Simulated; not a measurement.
# Rb2NbP2: a trial structure relaxed

Where does Rb2NbP2 go from the start given, ThCr2Si2 type (I4/mmm, No. 139)?

Program: an electronic-structure code. Level of theory: DFT PBE, scalar-relativistic, plane waves, PAW. These are calculated values, not measurements.

## 1. The starting structure

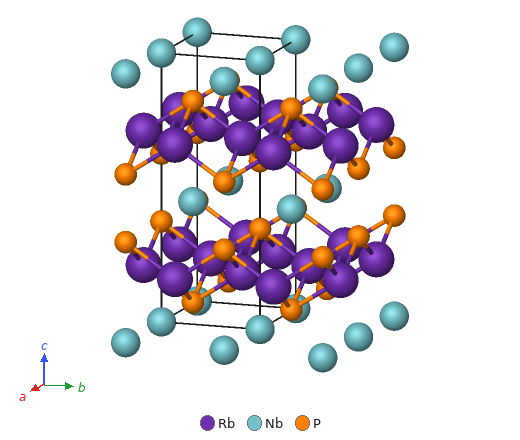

The starting structure, seen slightly off an axis (rubidium purple, niobium teal, phosphorus orange). 2×2×1 cells are drawn. Atoms on the faces are drawn again on the opposite ones. The cell drawn here is the conventional one.

Structure file:

```cif
data_structure
_symmetry_space_group_name_H-M 'P 1'
_symmetry_Int_Tables_number 1
_cell_length_a 6.8918
_cell_length_b 6.8918
_cell_length_c 6.8918
_cell_angle_alpha 140.794
_cell_angle_beta 140.794
_cell_angle_gamma 56.650
_cell_volume 129.74
loop_
_atom_site_label
_atom_site_type_symbol
_atom_site_fract_x
_atom_site_fract_y
_atom_site_fract_z
_atom_site_occupancy
Rb1 Rb 0.25000 0.75000 0.50000 1
Rb2 Rb 0.75000 0.25000 0.50000 1
Nb1 Nb 0.00000 0.00000 0.00000 1
P1 P 0.62600 0.62600 0.00000 1
P2 P 0.37400 0.37400 0.00000 1
```

## 2. A first look at the start

input.yaml reads:

```yaml
crystal:
  lattice:
    - [-2.3121983223, 2.3121983223, 6.0666589646]
    - [2.3121983223, -2.3121983223, 6.0666589646]
    - [2.3121983223, 2.3121983223, -6.0666589646]
  atoms:
    - { symbol: Rb, position: [0.25, 0.75, 0.5] }
    - { symbol: Rb, position: [0.75, 0.25, 0.5] }
    - { symbol: Nb, position: [0.0, 0.0, 0.0] }
    - { symbol: P, position: [0.626, 0.626, 0.0] }
    - { symbol: P, position: [0.374, 0.374, 0.0] }
basis:
  ecutwfc: 420
kpoints:
  mp_grid: { grid: [6, 6, 6] }
hamiltonian:
  xc: pbe
scf:
  occupations: { method: gaussian, width: 0.1 }
  lower_state_search: "off"
output:
  forces: true
  stress: true
  eigenvalues: true
```

The run is started by

```console
dft run input.yaml --threads 1 --pin off --max-ram 2560MiB --backend cpu --events-out ev --progress --plain --runs-dir out
```

Output, shortened:

```text
[...]
SCF converged after 8 iterations
Free energy (F): -12589.273965 eV
[...]
E sigma→0 (E₀):  -12589.259425 eV
Entropy (-TS):   -0.029080 eV (-5.816 meV/atom)
Fermi energy:    7.803830 eV
[...]
--- Forces (eV/Å), atoms counted from 1 ---
  atom   1  Rb    -0.00000000     0.00000000    -0.00000000
  atom   2  Rb     0.00000000     0.00000000     0.00000000
  atom   3  Nb     0.00000000     0.00000000    -0.00000000
  atom   4  P      0.00000000    -0.00000000    -5.31240315
  atom   5  P     -0.00000000     0.00000000     5.31240315
[...]
--- Stress (GPa, compression-positive) ---
        4.480176      -0.000000      -0.000000
       -0.000000       4.480176      -0.000000
       -0.000000      -0.000000      10.063763
  P = ⅓ Tr σ = 6.3414 GPa (63.414 kbar)
--- Band table (eV; the first three rows and the last of 30) ---
  k-point 0: bands = ["-48.1300", "-24.2318", "-24.2318", "-23.8935", "-19.0446", "-18.5203", "-4.2595", "-4.1504", "-4.1504", "-2.7109", "-2.4290", "-2.4290", "-1.9164", "0.2536", "4.7600", "6.1289", "6.1289", "6.8706", "7.3433", "7.3847", "7.3847", "7.5534", "7.9254", "8.7078", [...]
[...]
```

Wall time 7 s (1 thread of Arm Neoverse V1, shared host); peak memory 0.4 GiB.

From the probe: pressure 6.3 GPa, largest force 5.31 eV/Å, gap on this mesh none (metal). Stress or forces are large, so a loose relaxation on a coarse mesh comes first.

[end of part 1 of 3]
